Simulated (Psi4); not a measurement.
# C2H5NO (Acetaldoxime) at HF/3-21G

Aim: the energy change on altering one bond length of C2H5NO (Acetaldoxime) at HF/3-21G, from 2 runs. 

The calculation is run with Psi4 1.11.

2 further runs of the same task are left out: 2 set aside as unsound or not needed.

## (1) The system as given

C2H5NO has 9 atoms, charge 0, and is taken as a singlet. SMILES: `C/C=N/O`. The shape is that of a PBE0-D4/def2-TZVP optimisation. This is one conformer, not always the lowest.

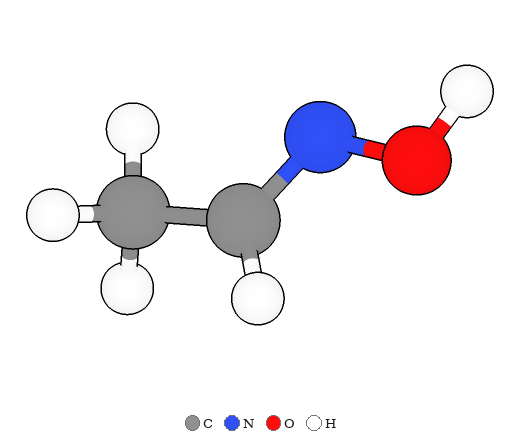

Viewed from a chosen angle; carbon grey, nitrogen blue, oxygen red, hydrogen white.

## (2) Energy and gradient at HF/3-21G

input.json

```json
{
  "schema_name": "qcschema_input",
  "schema_version": 1,
  "molecule": {
    "schema_name": "qcschema_molecule",
    "schema_version": 2,
    "symbols": ["C", "C", "N", "O", "H", "H", "H", "H", "H"],
    "geometry": [-1.88836552, 1.11100778, 1.30043393, -0.30033417, -0.41481378, -0.43573305, 2.08225142, -0.23173711, -0.35507954, 3.23691188, -1.79474849, -2.10995481, -3.0607894, -0.11438512, 2.48291116, -0.70613396, 2.28227893, 2.51331685, -3.17319031, 2.32904965, 0.23275757, -1.19383448, -1.69718193, -1.78422272, 5.00346565, -1.46950773, -1.84441049],
    "molecular_charge": 0,
    "molecular_multiplicity": 1,
    "fix_symmetry": "c1",
    "fix_com": true,
    "fix_orientation": true
  },
  "driver": "gradient",
  "model": {
    "method": "scf",
    "basis": "3-21G"
  },
  "keywords": {
    "puream": true,
    "e_convergence": 1e-09,
    "d_convergence": 1e-08,
    "scf_type": "pk",
    "scf_properties": ["MULLIKEN_CHARGES", "WIBERG_LOWDIN_INDICES", "QUADRUPOLE"]
  }
}
```

Started as:

```bash
$ psi4 --qcschema input.json -n 1 --memory 2200MB
```

stdout:

```text
[...]
  Running in c1 symmetry.
[...]
  Nuclear repulsion =  118.021263546459693
[...]
  Multiplicity = 1
[...]
  Nalpha       = 16
  Nbeta        = 16
[...]
    Number of basis functions: 46
[...]
   @RHF iter   1:  -206.66320840849380   -8.07731e-01   6.56624e-03 DIIS/ADIIS
[...]
   @RHF iter  13:  -206.72116837061478   -2.55795e-13   1.91867e-09 DIIS
[...]
    Orbital Energies [Eh]
    ---------------------
    Doubly Occupied:
       1A    -20.483211     2A    -15.543416     3A    -11.217733
       4A    -11.174170     5A     -1.430390     6A     -1.170177
       7A     -0.984397     8A     -0.768649     9A     -0.711361
      10A     -0.640271    11A     -0.604134    12A     -0.560911
      13A     -0.560341    14A     -0.538695    15A     -0.422704
      16A     -0.377731
[...]
  @RHF Final Energy:  -206.72116837061478
   => Energetics <=
    Nuclear Repulsion Energy =            118.0212635464596929
    One-Electron Energy =                -515.1082792066102911
    Two-Electron Energy =                 190.3658472895358216
    Total Energy =                       -206.7211683706147767
[...]
 Multipole Moments:
 ------------------------------------------------------------------------------------
     Multipole            Electronic (a.u.)      Nuclear  (a.u.)        Total (a.u.)
 ------------------------------------------------------------------------------------
 L = 1.  Multiply by 2.5417464519 to convert [e a0] to [Debye]
 Dipole X            :        -24.4561542           24.2083743           -0.2477799
 Dipole Y            :         10.5948620          -10.4727299            0.1221321
 Dipole Z            :         12.7215895          -12.5766376            0.1449519
 Magnitude           :                                                    0.3119650
 L = 2.  Multiply by 1.3450342976 to convert [e a0^2] to [Debye ang]
 Quadrupole XX       :       -196.2879313          182.5040376          -13.7838937
 Quadrupole XY       :         75.3496195          -75.6722032           -0.3225837
[...]
  Mulliken Charges: (a.u.)
   Center  Symbol    Alpha    Beta     Spin     Total
       1     C     3.32731  3.32731  0.00000 -0.65462
       2     C     2.94241  2.94241  0.00000  0.11518
       3     N     3.62413  3.62413  0.00000 -0.24827
       4     O     4.27627  4.27627  0.00000 -0.55254
       5     H     0.38897  0.38897  0.00000  0.22207
       6     H     0.37837  0.37837  0.00000  0.24326
       7     H     0.38897  0.38897  0.00000  0.22206
       8     H     0.37970  0.37970  0.00000  0.24060
       9     H     0.29387  0.29387  0.00000  0.41227
   Total alpha = 16.00000, Total beta = 16.00000, Total charge = -0.00000
[...]
  -Total Gradient:
     Atom            X                  Y                   Z
    ------   -----------------  -----------------  -----------------
       1        0.012067300949    -0.007186518465    -0.008412862704
       2       -0.013177294199     0.009033029043     0.010462162528
       3        0.035788563903    -0.023890490557    -0.027722512219
       4       -0.019670711703     0.023477834263     0.026476883833
       5       -0.003865158711    -0.003362438707     0.002794955662
       6        0.003506988443     0.003726684445     0.003873040955
       7       -0.004150185690     0.002857785641    -0.002935151748
       8       -0.004631726788    -0.007865242874    -0.008313401413
       9       -0.005867776204     0.003209357210     0.003776885105
[...]
```

The result, in JSON:

```text
{
 "driver": "gradient",
 "model": {
  "method": "scf",
  "basis": "3-21G"
 },
 "success": true,
 "return_result": [0.012067300949437088, -0.007186518464872227, -0.008412862704145957, -0.0131772941990847, 0.009033029043358287, 0.010462162528359006, 0.03578856390323759, -0.023890490556895294, -0.02772251221893414, -0.019670711703214494, 0.02347783426333233, 0.02647688383345559, -0.003865158710981559, -0.0033624387074408513, 0.002794955661645726, 0.003506988442976977, 0.003726684444849998, 0.003873040954879753, -0.004150185690294378, 0.00285778564101144, -0.0029351517475599553, -0.004631726787796553, -0.00786524287383511, -0.008313401413136329, -0.005867776203953068, 0.0032093572103373824, 0.0037768851047297047],
 "properties": {
  "calcinfo_nbasis": 46,
  "calcinfo_nmo": 46,
  "calcinfo_nalpha": 16,
  "calcinfo_nbeta": 16,
  "calcinfo_natom": 9,
  "nuclear_repulsion_energy": 118.02126354645969,
  "return_energy": -206.72116837061478,
  "return_gradient": [0.012067300949437088, -0.007186518464872227, -0.008412862704145957, -0.0131772941990847, 0.009033029043358287, 0.010462162528359006, 0.03578856390323759, -0.023890490556895294, -0.02772251221893414, -0.019670711703214494, 0.02347783426333233, 0.02647688383345559, -0.003865158710981559, -0.0033624387074408513, 0.002794955661645726, 0.003506988442976977, 0.003726684444849998, 0.003873040954879753, -0.004150185690294378, 0.00285778564101144, -0.0029351517475599553, -0.004631726787796553, -0.00786524287383511, -0.008313401413136329, -0.005867776203953068, 0.0032093572103373824, 0.0037768851047297047],
  "scf_one_electron_energy": -515.1082792066103,
  "scf_two_electron_energy": 190.36584728953582,
  "scf_dipole_moment": [-0.247779863112644, 0.12213210026631849, 0.14495193788078709],
  "scf_total_energy": -206.72116837061478,
  "scf_total_gradient": [0.012067300949437088, -0.007186518464872227, -0.008412862704145957, -0.0131772941990847, 0.009033029043358287, 0.010462162528359006, 0.03578856390323759, -0.023890490556895294, -0.02772251221893414, -0.019670711703214494, 0.02347783426333233, 0.02647688383345559, -0.003865158710981559, -0.0033624387074408513, 0.002794955661645726, 0.003506988442976977, 0.003726684444849998, 0.003873040954879753, -0.004150185690294378, 0.00285778564101144, -0.0029351517475599553, -0.004631726787796553, -0.00786524287383511, -0.008313401413136329, -0.005867776203953068, 0.0032093572103373824, 0.0037768851047297047],
  "scf_iterations": 13
 }
}
```

It took 5.1 s on 1 thread of Intel Xeon Platinum 8259CL at 2.50GHz (Skylake/Cascade Lake), shared host; peak memory 0.19 GiB.

## (3) The distorted shape, same level

c2h5no.json

```json
{
  "schema_name": "qcschema_input",
  "schema_version": 1,
  "molecule": {
    "schema_name": "qcschema_molecule",
    "schema_version": 2,
    "symbols": ["C", "C", "N", "O", "H", "H", "H", "H", "H"],
    "geometry": [-2.47949642, 0.52535709, 0.69397735, -0.89146507, -1.00046447, -1.04218963, 1.49112052, -0.81738781, -0.96153612, 2.64578098, -2.38039918, -2.71641138, -3.6519203, -0.70003581, 1.87645458, -0.70613396, 2.28227893, 2.51331685, -3.76432121, 1.74339896, -0.37369901, -1.78496538, -2.28283262, -2.39067929, 4.41233476, -2.05515842, -2.45086707],
    "molecular_charge": 0,
    "molecular_multiplicity": 1,
    "fix_symmetry": "c1"
  },
  "driver": "gradient",
  "model": {
    "method": "hf",
    "basis": "3-21G"
  },
  "keywords": {
    "puream": true,
    "e_convergence": 1e-09,
    "d_convergence": 1e-08,
    "scf_type": "pk"
  }
}
```

Started as:

```bash
$ psi4 --qcschema c2h5no.json -n 1 --memory 2200MB
```

stdout:

```text
[...]
  Running in c1 symmetry.
[...]
  Nuclear repulsion =  116.460086707361356
[...]
  Multiplicity = 1
[...]
  Nalpha       = 16
  Nbeta        = 16
[...]
    Number of basis functions: 46
[...]
   @RHF iter   1:  -206.57203676444348   -9.91670e-01   6.45887e-03 ADIIS/DIIS
[...]
   @RHF iter  13:  -206.63424675536305   -1.70530e-13   2.22512e-09 DIIS
[...]
    Orbital Energies [Eh]
    ---------------------
    Doubly Occupied:
       1A    -20.485371     2A    -15.547712     3A    -11.222693
       4A    -11.221888     5A     -1.433124     6A     -1.171371
       7A     -0.971394     8A     -0.760331     9A     -0.713942
      10A     -0.633799    11A     -0.609030    12A     -0.566048
      13A     -0.565442    14A     -0.434762    15A     -0.423941
      16A     -0.380696
[...]
  @RHF Final Energy:  -206.63424675536305
   => Energetics <=
    Nuclear Repulsion Energy =            116.4600867073613557
    One-Electron Energy =                -511.9055830742081525
    Two-Electron Energy =                 188.8112496114837313
    Total Energy =                       -206.6342467553630513
[...]
 Multipole Moments:
 ------------------------------------------------------------------------------------
     Multipole            Electronic (a.u.)      Nuclear  (a.u.)        Total (a.u.)
 ------------------------------------------------------------------------------------
 L = 1.  Multiply by 2.5417464519 to convert [e a0] to [Debye]
 Dipole X            :          3.1467640           -3.4449278           -0.2981638
 Dipole Y            :         -1.8485794            1.8569400            0.0083606
 Dipole Z            :         -2.1638979            2.1878359            0.0239380
 Magnitude           :                                                    0.2992400
[...]
  -Total Gradient:
     Atom            X                  Y                   Z
    ------   -----------------  -----------------  -----------------
       1       -0.027454813111    -0.046879238635    -0.049542548971
       2       -0.021800527459     0.000301966490     0.001410431581
       3        0.033958115189    -0.021889269873    -0.025457924060
       4       -0.018913618987     0.023536173337     0.026501845037
       5       -0.009449234117    -0.008637872577    -0.003207347527
       6        0.061792601922     0.061330000136     0.063514779336
       7       -0.009707884197    -0.002967330743    -0.008429870851
       8       -0.002610154224    -0.007975349503    -0.008532786922
       9       -0.005814485016     0.003180921367     0.003743422377
[...]
```

The result, in JSON:

```text
{
 "driver": "gradient",
 "model": {
  "method": "hf",
  "basis": "3-21G"
 },
 "success": true,
 "return_result": [-0.027454813111092935, -0.04687923863475356, -0.04954254897136472, -0.02180052745867722, 0.0003019664904153965, 0.0014104315807748624, 0.03395811518856362, -0.021889269872739647, -0.025457924060065723, -0.018913618986793057, 0.023536173336892535, 0.02650184503749828, -0.009449234117422933, -0.0086378725770348, -0.0032073475268695195, 0.06179260192175107, 0.061330000135783824, 0.06351477933582086, -0.009707884197116823, -0.002967330742889157, -0.008429870851282523, -0.0026101542241411674, -0.007975349502556267, -0.008532786921505053, -0.005814485015530224, 0.003180921367214734, 0.0037434223774184816],
 "properties": {
  "calcinfo_nbasis": 46,
  "calcinfo_nmo": 46,
  "calcinfo_nalpha": 16,
  "calcinfo_nbeta": 16,
  "calcinfo_natom": 9,
  "nuclear_repulsion_energy": 116.46008670736136,
  "return_energy": -206.63424675536305,
  "return_gradient": [-0.027454813111092935, -0.04687923863475356, -0.04954254897136472, -0.02180052745867722, 0.0003019664904153965, 0.0014104315807748624, 0.03395811518856362, -0.021889269872739647, -0.025457924060065723, -0.018913618986793057, 0.023536173336892535, 0.02650184503749828, -0.009449234117422933, -0.0086378725770348, -0.0032073475268695195, 0.06179260192175107, 0.061330000135783824, 0.06351477933582086, -0.009707884197116823, -0.002967330742889157, -0.008429870851282523, -0.0026101542241411674, -0.007975349502556267, -0.008532786921505053, -0.005814485015530224, 0.003180921367214734, 0.0037434223774184816],
  "scf_one_electron_energy": -511.90558307420815,
  "scf_two_electron_energy": 188.81124961148373,
  "scf_dipole_moment": [-0.2981637653037543, 0.008360642615560021, 0.023937975750372154],
  "scf_total_energy": -206.63424675536305,
  "scf_total_gradient": [-0.027454813111092935, -0.04687923863475356, -0.04954254897136472, -0.02180052745867722, 0.0003019664904153965, 0.0014104315807748624, 0.03395811518856362, -0.021889269872739647, -0.025457924060065723, -0.018913618986793057, 0.023536173336892535, 0.02650184503749828, -0.009449234117422933, -0.0086378725770348, -0.0032073475268695195, 0.06179260192175107, 0.061330000135783824, 0.06351477933582086, -0.009707884197116823, -0.002967330742889157, -0.008429870851282523, -0.0026101542241411674, -0.007975349502556267, -0.008532786921505053, -0.005814485015530224, 0.003180921367214734, 0.0037434223774184816],
  "scf_iterations": 13
 }
}
```

Wall time 4.8 s (1 thread of Intel Xeon Platinum 8259CL at 2.50GHz (Skylake/Cascade Lake), shared host); peak memory 0.19 GiB.

## (4) Outcome

Level: HF/3-21G.

| quantity | value |
| --- | --- |
| first shape: total energy | -206.72117 Eh |
| first shape: dipole moment | 0.79 D |
| first shape: HOMO energy | -10.28 eV |
| first shape: LUMO energy | 4.98 eV |
| first shape: HOMO–LUMO gap | 15.25 eV |
| first shape: largest force on an atom | 2.632 eV/Å |
| distorted shape: total energy | -206.63425 Eh |
| distorted shape: dipole moment | 0.76 D |
| distorted shape: HOMO energy | -10.36 eV |
| distorted shape: LUMO energy | 4.43 eV |
| distorted shape: HOMO–LUMO gap | 14.79 eV |
| distorted shape: largest force on an atom | 5.542 eV/Å |
| energy change with the C1–H6 bond stretched from 1.090 to 1.635 Å | 2.365 eV |

In words: With the C1–H6 bond stretched from 1.090 to 1.635 Å the energy rises by 2.37 eV (55 kcal/mol). The first shape isn't relaxed at this level, so the change isn't measured from a minimum. The largest force (first shape) is 2.63 eV/Å: the shape isn't a stationary point for this species at this level. Mulliken charges (first shape) run from -0.65 on C1 to +0.41 on H9.
